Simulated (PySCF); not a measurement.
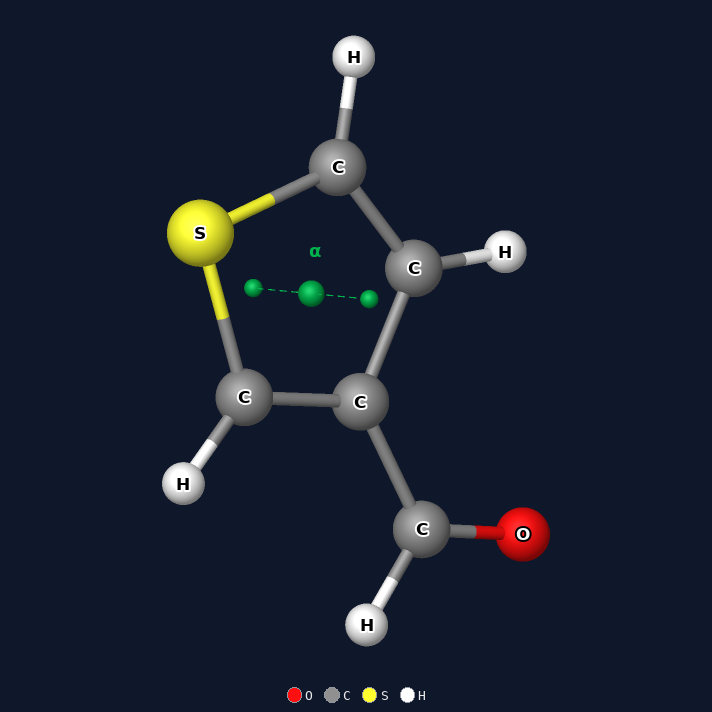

The small points mark where nucleus-independent chemical shifts (NICS) were computed: at the centre of each lettered ring and 1 Å above and below it. The geometry was computed by an optimisation with PBE0-D3(BJ)/def2-SVP. No frequency run is at hand to confirm it as a minimum. Method: GIAO PBE0/pcSseg-1 NMR shielding, non-relativistic, gas phase (PySCF 2.14.0).

Give NICS(0), NICS(1) and the out-of-plane component NICS(1)zz for each ring (means of the two sides).

| ring | members | NICS(0) | NICS(1) | NICS(1)zz |
| --- | --- | --- | --- | --- |
| α | C4S | −12.1 | −11.4 | −26.1 |

Values in ppm.

What do the values say about the ring currents?

Answer. Ring α: diatropic, as in an aromatic ring. NICS is one index among several.

Cost: the PBE0/pcSseg-1 NMR shielding run behind this (11 atoms in its input) took 12 s on one thread (processor not recorded).
